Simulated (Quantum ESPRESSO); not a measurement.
# Band gap under strain: honeycomb SbBi monolayer

Runs of a honeycomb SbBi monolayer, by PBE in Quantum ESPRESSO; each point is a run of its own. Spin–orbit coupling is left out, which changes the bands of Bi strongly.

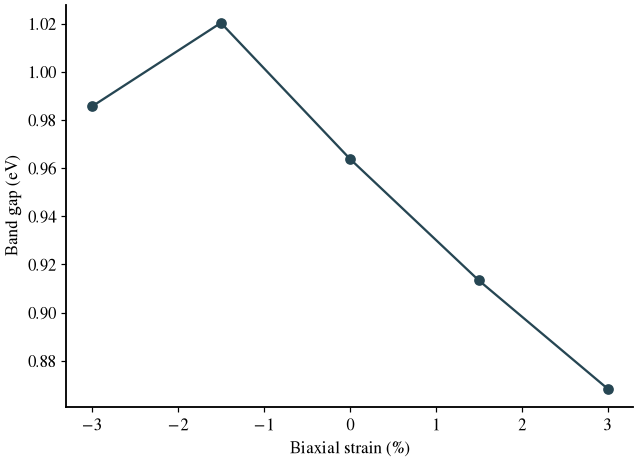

The gap is 0.96 eV in the starting cell, from which the strain counts, 0.99 eV at −3 % and 0.87 eV at +3 %. It is widest at -1.5 %. The gaps are taken between the mesh's k-points, so a finer mesh can make them a little smaller.

| Biaxial strain (%) | Band gap (eV) |
| --- | --- |
| −3 | 0.986 |
| −1.5 | 1.02 |
| 0 | 0.964 |
| 1.5 | 0.913 |
| 3 | 0.868 |

Values given without a source come from calculations.

Cost of the run (Quantum ESPRESSO, whole script of 5 runs, PBE, BiSb, k-mesh 12×12×1, cutoff 40 Ry): 4 min of wall time on 2 MPI ranks of Intel Xeon Platinum 8488C (Sapphire Rapids), shared host.

[This study's Quantum ESPRESSO runs used version 7.5.]
